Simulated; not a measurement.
AlFH₂O

Input

```
crystal:
  periodic: [false, false, false]
  atoms:
    - { symbol: Al, position_ang: [0.0, 0.0, 0.0] }
    - { symbol: H, position_ang: [0.0, 0.0, 1.56] }
    - { symbol: O, position_ang: [1.5415, 0.0, -0.89] }
    - { symbol: H, position_ang: [1.8414, -0.9519, -1.0449] }
    - { symbol: F, position_ang: [-1.4635, 0.0, -0.845] }
basis:
  gaussian: { orbitals: "6-31G*" }
hamiltonian:
  xc: lda
relax:
  f_tol: 0.02
  max_steps: 40
output:
  orbitals: {}
```

Command:

```sh
dft run input.yaml --threads 1 --pin off --max-ram 2048MiB --backend cpu --events-out ev --progress --plain --runs-dir out
```

The fields are those of the run's last geometry, not of the input's.

Level of theory: RKS LDA/6-31G*.

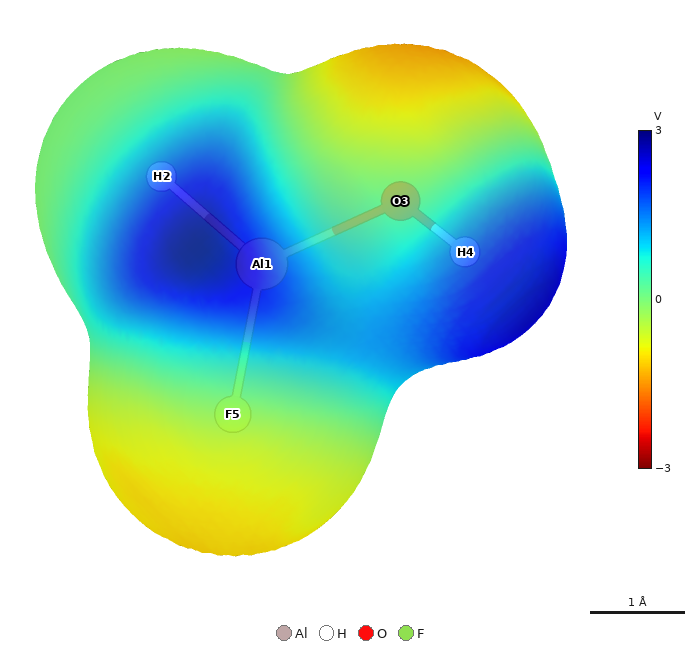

Figure 1. The electrostatic potential painted on the density surface at 0.002 e/bohr³, seen at a tilt; the colour scale runs from red (negative) to blue (positive).

Where is the surface potential most negative and most positive?

The most negative region (about −1.4 V) lies over O3, the most positive (about +2.9 V) over Al1. O3 is a likely acceptor of a hydrogen bond.

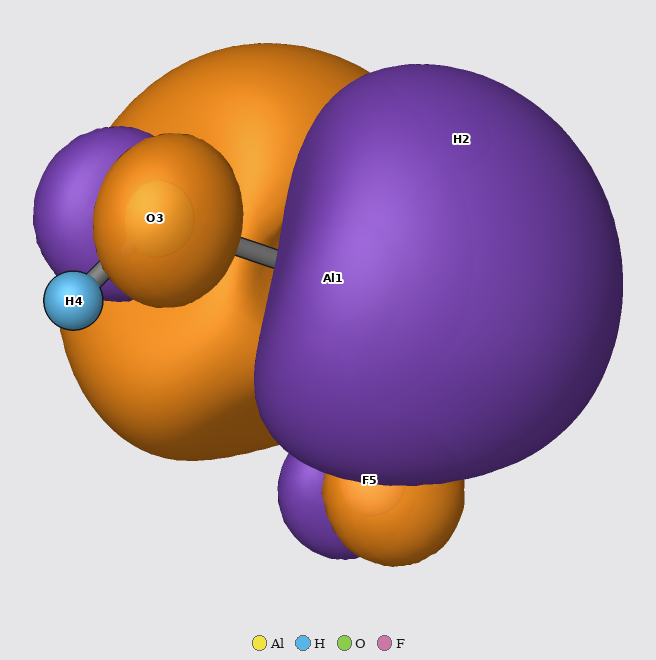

Figure 2. One frontier orbital at ±0.08 Å⁻³ᐟ² (orange and purple are the two phases), seen at an oblique angle.

Which orbital is it: HOMO or LUMO?

The LUMO, at −1.15 eV. It lies mainly on Al1 (about 75 %), O3 (about 10 %) and F5 (about 10 %); it changes sign across the molecular plane (π type).

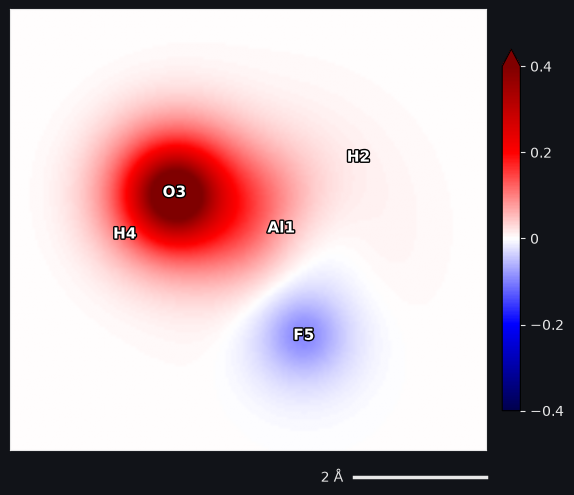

Figure 3. The HOMO on a plane 0.8 Å above the molecular plane (values in Å⁻³ᐟ²; the overall sign is arbitrary).

Describe this orbital and give its energy.

By Hirshfeld shares it lies mainly on O3 (about 80 %); it changes sign across the molecular plane (π type). Its energy is −7.61 eV.

Timing: the LDA/6-31G* relaxation behind this (5 atoms in its input) took 10 s on one thread of Arm Neoverse V2, with a peak memory of 0.12 GiB. The host was shared, and the program was a development build.
